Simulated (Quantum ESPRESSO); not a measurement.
# Band structures of BN, AlN and GaN

BN, AlN and GaN in single layers of one structure, each computed with PBE in Quantum ESPRESSO. They differ in one element alone, B, Al and Ga, which stand in one column of the periodic table. Each panel has its zero at its own valence-band top.

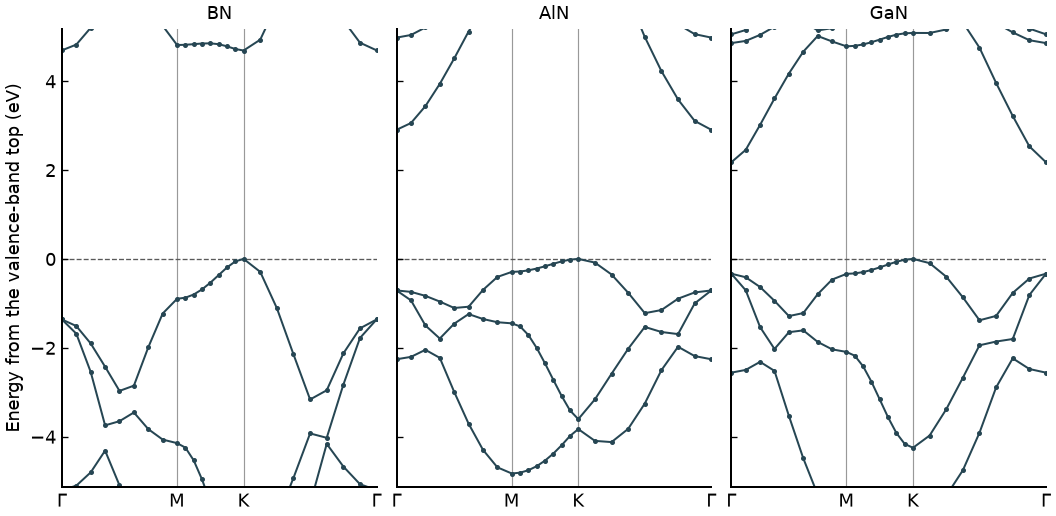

| compound | a (Å) | gap on the path (eV) | kind | valence top | conduction bottom |
| --- | --- | --- | --- | --- | --- |
| BN | 2.51 | 4.69 | direct | K | K |
| AlN | 3.13 | 2.91 | indirect | K | Γ |
| GaN | 3.21 | 2.17 | indirect | K | Γ |

From BN to GaN the gap falls at each step, from 4.69 to 2.17 eV. BN is direct, AlN is indirect and GaN is indirect.

Wall times in the study that this comes from, which may hold more runs than are used here (Quantum ESPRESSO's pw.x, PBE, 2 atoms, cutoff 72 Ry), on shared hosts:

| run | formula | k-mesh | hardware | wall time |
| --- | --- | --- | --- | --- |
| SCF | BN | 15×15×1 | 4 MPI ranks of Arm Neoverse V1 | 5.4 s |
| bands at fixed density | BN | – | 4 MPI ranks of Arm Neoverse V1 | 3.1 s |
| SCF | AlN | 12×12×1 | 8 MPI ranks of Arm Neoverse V1 | 6 s |
| bands at fixed density | AlN | – | 8 MPI ranks of Arm Neoverse V1 | 3 s |
| SCF | GaN | 12×12×1 | 4 MPI ranks of Arm Neoverse V2 | 11 s |
| bands at fixed density | GaN | – | 4 MPI ranks of Arm Neoverse V2 | 5 s |

Each time is that of one step. Some steps read the files of earlier runs, which need not all be listed here.

[This study's Quantum ESPRESSO runs used version 7.5.]
